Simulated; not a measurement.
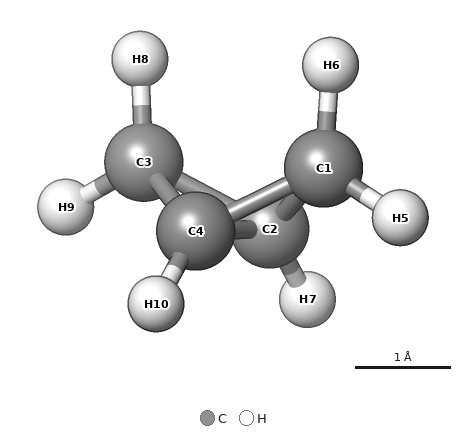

**Figure 1.** The input geometry (ball-and-stick view, seen at a tilt; atoms are numbered from 1 in the order of the input).

# Run report: C$_{4}$H$_{6}$, frequency calculation

C$_{4}$H$_{6}$, SMILES C1C2CC12, computed with HF/STO-3G, RHF.

The geometry was optimised with HF/STO-3G. Figures and captions count atoms from 1; the log counts them from 0 in places.

### Input file
```yaml
crystal:
  periodic: [false, false, false]
  atoms:
    - {symbol: C, position_ang: [-0.496760, 0.918885, -0.499926]}
    - {symbol: C, position_ang: [-0.454174, -0.575823, -0.376020]}
    - {symbol: C, position_ang: [0.231177, -0.607557, 0.958374]}
    - {symbol: C, position_ang: [0.779135, 0.194871, -0.184941]}
    - {symbol: H, position_ang: [-0.595107, 1.324195, -1.499875]}
    - {symbol: H, position_ang: [-0.987336, 1.514612, 0.263686]}
    - {symbol: H, position_ang: [-0.772804, -1.361498, -1.039357]}
    - {symbol: H, position_ang: [-0.214767, -0.105423, 1.811402]}
    - {symbol: H, position_ang: [0.760108, -1.517605, 1.215067]}
    - {symbol: H, position_ang: [1.750527, 0.215332, -0.648412]}
basis:
  gaussian: {orbitals: STO-3G}
hamiltonian: {xc: hf}
phonons: {temperatures: {t_min: 298.15, t_max: 298.15, t_step: 1}}
```

Launch command:
```bash
dft run input.yaml --threads 1 --pin off --max-ram 3480MiB --events-out events.jsonl --progress --plain --runs-dir runs
```

### The program's output
```
Functional definition: HF
  name "HF"
  exchange = exact_x
  correlation = 0
400 factors; integrals over basis functions are off by at most 1.1e-5 eV
mean field evaluation 1: about -4162.5455 eV, gradient 1.3e1 eV
mean field evaluation 2: about -4162.6689 eV, gradient 1.3e1 eV
mean field evaluation 4: about -4163.3952 eV, gradient 3.4e-1 eV
mean field evaluation 8: about -4163.3951 eV, gradient 8.1e-6 eV
mean field -4163.39512412 eV, -153.0019487609 hartree, gradient 1.2e-5 eV, S^2 0.000000; 0 other end points of the search recorded, 0 dependent functions left out
the calculation of the forces begins
reference -4163.39512412 eV, -153.0019487609 hartree; 15, 15 occupied and 11, 11 virtual orbitals, 400 factors
these checks for a lower state are left out or cut short: stability, starts, cluster_reference, orbital_swaps, neighbouring_geometries, increment
400 factors; integrals over basis functions are off by at most 1.1e-5 eV
mean field evaluation 16: about -4163.3950 eV, gradient 9.9e-7 eV
mean field -4163.39495871 eV, -153.0019426823 hartree, gradient 1.0e-6 eV, S^2 0.000000; 0 other end points of the search recorded, 0 dependent functions left out
[... from here on the field's lines of each further geometry are left out, up to the last ...]
the calculation of the forces begins
reference -4163.39504650 eV, -153.0019459084 hartree; 15, 15 occupied and 11, 11 virtual orbitals, 400 factors
these checks for a lower state are left out or cut short: stability, starts, cluster_reference, orbital_swaps, neighbouring_geometries, increment
400 factors; integrals over basis functions are off by at most 1.1e-5 eV
mean field evaluation 256: about -4163.3950 eV, gradient 1.0e-6 eV
mean field -4163.39504636 eV, -153.0019459033 hartree, gradient 1.0e-6 eV, S^2 0.000000; 0 other end points of the search recorded, 0 dependent functions left out
the calculation of the forces begins
reference -4163.39504636 eV, -153.0019459033 hartree; 15, 15 occupied and 11, 11 virtual orbitals, 400 factors
Total energy: -4163.39512412 eV, -153.0019487609 hartree
Atom 0 at    -0.496760     0.918885    -0.499926 Å, force     0.000111    -0.000076     0.000008 eV/Å
Atom 1 at    -0.454174    -0.575823    -0.376020 Å, force     0.000032     0.000007    -0.000008 eV/Å
Atom 2 at     0.231177    -0.607557     0.958374 Å, force     0.000050     0.000051    -0.000114 eV/Å
Atom 3 at     0.779135     0.194871    -0.184941 Å, force    -0.000046     0.000006     0.000030 eV/Å
Atom 4 at    -0.595107     1.324195    -1.499875 Å, force    -0.000063     0.000018     0.000005 eV/Å
Atom 5 at    -0.987336     1.514612     0.263686 Å, force    -0.000004    -0.000016     0.000050 eV/Å
Atom 6 at    -0.772804    -1.361498    -1.039357 Å, force     0.000009     0.000002    -0.000003 eV/Å
Atom 7 at    -0.214767    -0.105423     1.811402 Å, force    -0.000031     0.000042    -0.000005 eV/Å
Atom 8 at     0.760108    -1.517605     1.215067 Å, force    -0.000044    -0.000022     0.000044 eV/Å
Atom 9 at     1.750527     0.215332    -0.648412 Å, force    -0.000013    -0.000011    -0.000005 eV/Å
Dipole moment:     0.051670    -0.060569    -0.089191 e Å
Vibrations: 549.01 946.20 975.62 1059.13 1093.79 1112.81 1152.89 1215.56 1255.94 1299.08 1336.58 1351.34 1413.44 1474.81 1569.87 1603.05 1790.96 1839.56 3622.05 3625.31 3761.03 3778.78 3780.24 3792.39 cm⁻¹, zero-point energy 2.814406 eV
```

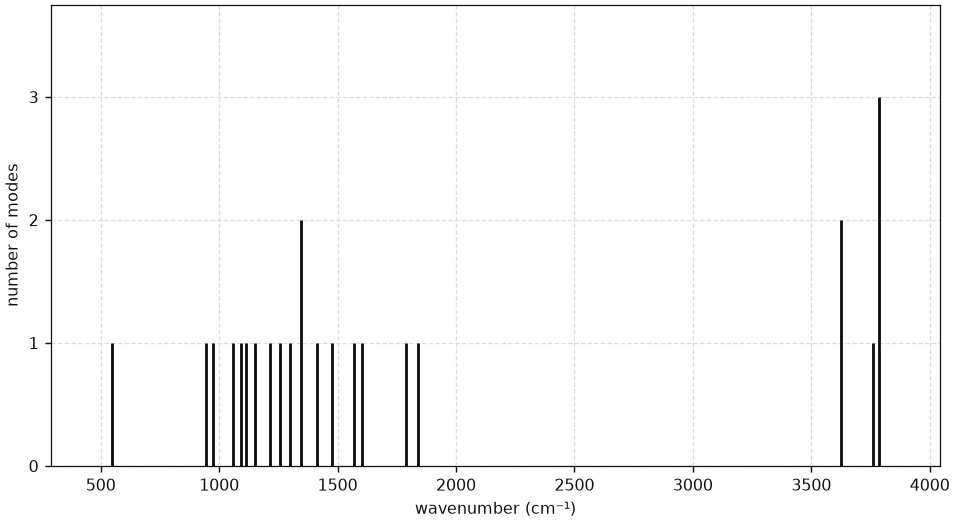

**Figure 2.** Harmonic vibrational wavenumbers from the force constants; neighbouring modes closer than 15 cm⁻¹ are counted in one stick. 24 modes from 549 to 3792 cm⁻¹, none imaginary.

### Results in brief

- outcome: converged
- total energy: −153.001949 hartree
- basis functions: 26
- largest force: 0.000 eV/Å
- zero-point energy: 0.103428 hartree
- dipole moment: 0.57 D
- wavenumbers, lowest and highest: 549 and 3792 cm⁻¹
- hardware: 1 thread of Arm Neoverse V1, 24 GiB of memory available, shared host
- wall time: 14 s
- peak memory: 0.082 GiB
